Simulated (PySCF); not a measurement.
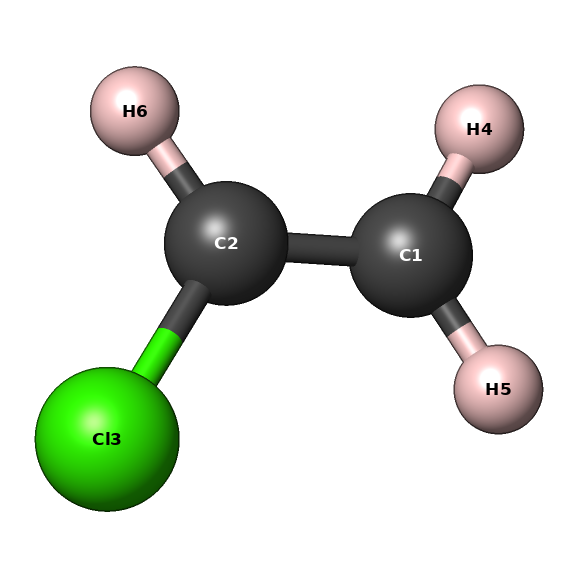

The geometry was computed by an optimisation with GFN2-xTB. No frequency run is at hand to confirm it as a minimum. Method: B3LYP/pcJ-1 indirect spin-spin coupling, non-relativistic, gas phase (PySCF 2.14.0). Isotopes: 13C, 1H.

Give the spin–spin coupling constants of these pairs, with the number of bonds between them: C1/H5, C1/C2, C1/H4, C2/H6, C1/H6, C2/H4, C2/H5, H4/H5, H4/H6, H5/H6.

| pair | bonds apart | J (Hz) |
| --- | --- | --- |
| C1, H5 | 1 | 168.7 |
| C1, C2 | 1 | 91.6 |
| C1, H4 | 1 | 168.3 |
| C2, H6 | 1 | 201.8 |
| C1, H6 | 2 | 7.3 |
| C2, H4 | 2 | 9.1 |
| C2, H5 | 2 | −7.4 |
| H4, H5 | 2 | −2.9 |
| H4, H6 | 3 | 8.4 |
| H5, H6 | 3 | 15.9 |

Cost: the B3LYP/pcJ-1 indirect spin-spin coupling run behind this (6 atoms in its input) took 4.9 s (wall time) on one thread (processor not recorded).
